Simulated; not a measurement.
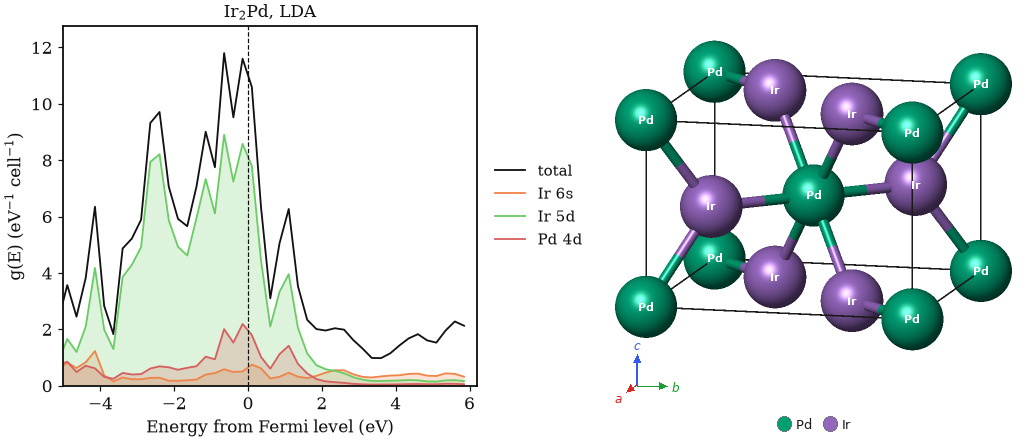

Density of states, beside the structure. Energies are counted from the Fermi level. The partial curves are projected on Löwdin-orthogonalised atomic shells; they sum to less than the total at higher energies, where shells without a projector contribute.

System: Ir₂Pd, space group P4_2/mnm (No. 136), 6 atoms in the cell.

```cif
data_structure
_symmetry_space_group_name_H-M 'P4_2/mnm'
_symmetry_Int_Tables_number 136
_cell_length_a 5.1499
_cell_length_b 5.1499
_cell_length_c 3.5558
_cell_angle_alpha 90.000
_cell_angle_beta 90.000
_cell_angle_gamma 90.000
_cell_volume 94.30
loop_
_atom_site_label
_atom_site_type_symbol
_atom_site_symmetry_multiplicity
_atom_site_Wyckoff_symbol
_atom_site_fract_x
_atom_site_fract_y
_atom_site_fract_z
_atom_site_occupancy
Pd1 Pd 2 a 0.00000 0.00000 0.00000 1
Ir1 Ir 4 f 0.30530 0.30530 0.00000 1
```

Method: DFT with LDA, PAW plane waves, no spin polarisation, 7×7×9 k mesh, 420 eV cutoff.

What is the density of states at the Fermi level?

It is a metal. The density of states at the Fermi level is about 11 per eV and cell (mean within 0.25 eV), or 1.8 per atom.

Which states dominate at the Fermi level?

By projected weight, the states within 0.3 eV of the Fermi level are Ir 5d (75 %) and Pd 4d (20 %).

The structure was built from a prototype or by substitution, so it need not be a known phase. The atoms aren't at rest in this cell (largest force 0.4 eV/Å), so the relaxed material can differ. The cell is at 61 GPa in this functional. Spin-orbit coupling is left out, which matters for Ir. The run has no spin polarisation, and a density of states this high at the Fermi level may favour a magnetic state.

Cost: the run behind this (6 atoms in its input) took 59 s on one thread (processor not recorded). The program was a development build.
